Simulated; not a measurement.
# Neighbours in HgO, shell by shell

HgO in the cubic space group Pm3̄m, with a = 2.963 Å. Cell and atoms were relaxed with PBEsol.

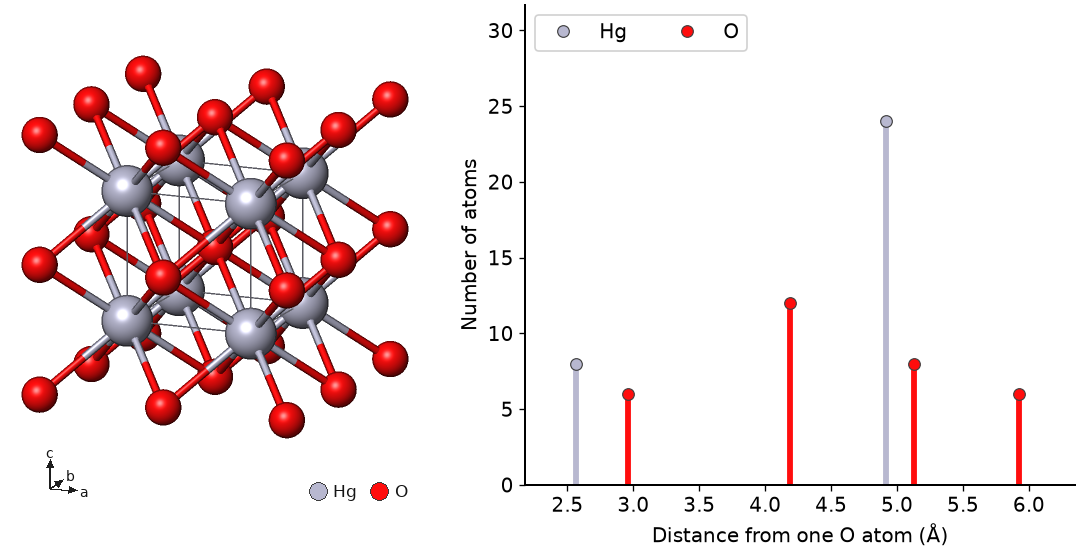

Counting outward from one O, the atoms come in shells: 8 Hg at 2.57 Å, 6 O at 2.96 Å, 12 O at 4.19 Å and 24 Hg at 4.91 Å. A pair distribution function has its peaks at these distances, each broadened by the atoms' motion. The nearest other O atoms lie 2.96 Å away, 1.15 times as far as the first shell.

| distance (Å) | element | atoms |
| --- | --- | --- |
| 2.566 | Hg | 8 |
| 2.963 | O | 6 |
| 4.190 | O | 12 |
| 4.913 | Hg | 24 |
| 5.132 | O | 8 |
| 5.926 | O | 6 |

This arrangement was built for the calculation; it isn't taken from a measured crystal.

The run (cell relaxation, PBEsol, HgO, 2 atoms, k-mesh 12×12×12, cutoff 420 eV) took 1.6 s on 4 threads of Intel Xeon 6975P-C (Granite Rapids), shared host.
